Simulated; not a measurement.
# Stretching a chain: linear Nb chain

Runs of a linear Nb chain, by RPBE; each point is a run of its own.

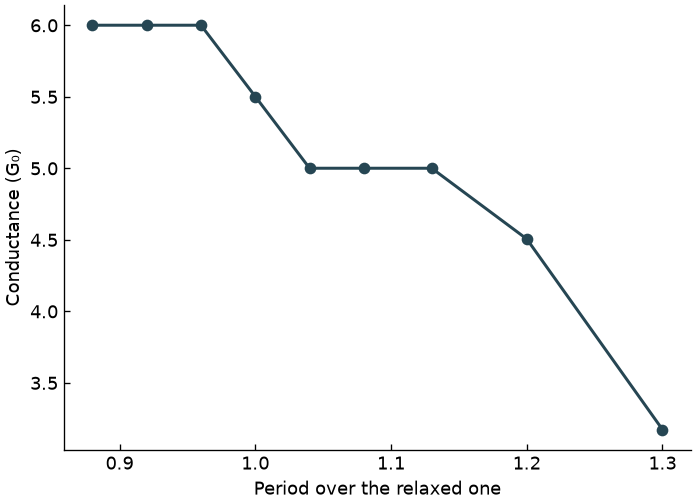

At the relaxed period the conductance is 5.50 G₀; squeezed to 0.88 of it the chain has 6.00 and drawn out to 1.30 it has 3.17. The sizes of the chain's magnetic moments add up to 0.0 μB a cell at 0.88 and 4.0 at 1.3. They change most between 1.2 and 1.3, from 2.8 to 4.0 μB, where the conductance goes from 4.51 to 3.17 G₀; runs started from other moments may change elsewhere. The atoms stay evenly spaced along the axis here, where a real chain might bend, pair up or break. The values count the open channels of a perfect chain, without contacts. Thermal smearing or an odd number of channels over both spins keeps some of them from being whole numbers.

| Period over the relaxed one | Conductance (G₀) |
| --- | --- |
| 0.88 | 6.00 |
| 0.92 | 6.00 |
| 0.96 | 6.00 |
| 1 | 5.50 |
| 1.04 | 5.00 |
| 1.08 | 5.00 |
| 1.13 | 5.00 |
| 1.2 | 4.51 |
| 1.3 | 3.17 |

Unless a measurement is named, the values are calculated.

Measured cost of this study's runs, whether or not they are used above (SCF and transmission, RPBE, spin-polarised, Nb, 1 atom, cutoff 420 eV), all on 4 threads of Arm Neoverse V1, shared host:

| k-mesh | wall time |
| --- | --- |
| 1×1×39 | 26 s |
| 1×1×37 | 24 s |
| 1×1×36 | 22 s |
| 1×1×34 | 24 s |
| 1×1×33 | 31 s |
| 1×1×32 | 30 s |
| 1×1×30 | 27 s |
| 1×1×29 | 27 s |
| 1×1×26 | 23 s |
